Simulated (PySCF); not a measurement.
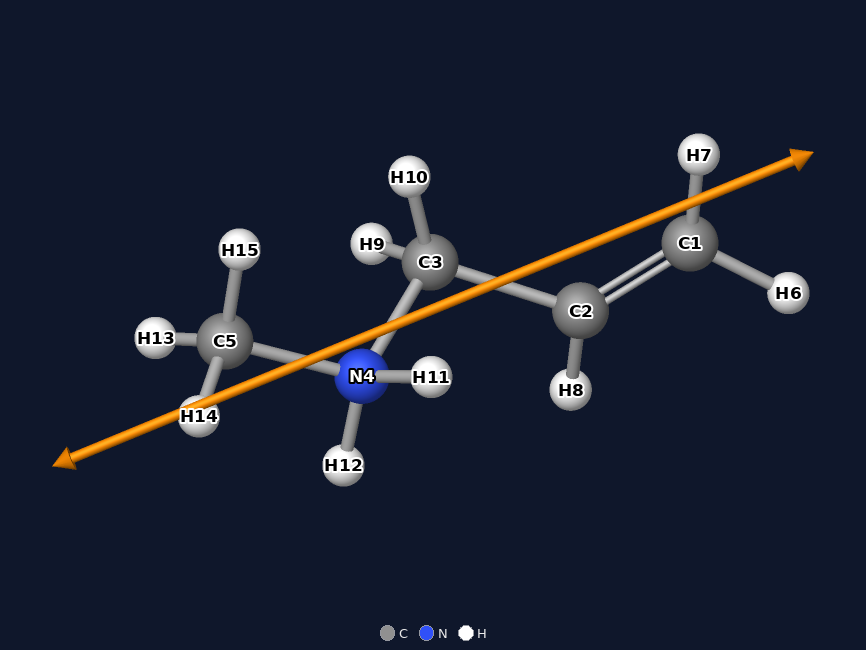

The double arrow shows the direction of the transition dipole to excited singlet state 3 (its length means nothing). Charge +1, singlet. Geometry: a frame of a GFN2-xTB molecular-dynamics simulation, not a minimum. Method: TDDFT PBE0/def2-SVPD, vertical, gas phase, core orbitals frozen in the response (PySCF 2.14.0).

Where does the transition lie, and how strong is it?

Answer. 7.91 eV (157 nm), oscillator strength 0.28, mainly HOMO → LUMO+1 (weight 0.55); transition dipole 3.04 D.

Timing: the TDDFT PBE0/def2-SVPD run behind this (15 atoms in its input) took 16 s of wall time on one thread of Intel Xeon Platinum 8375C, with a peak memory of 0.75 GiB. The host was shared, so the time is rough.
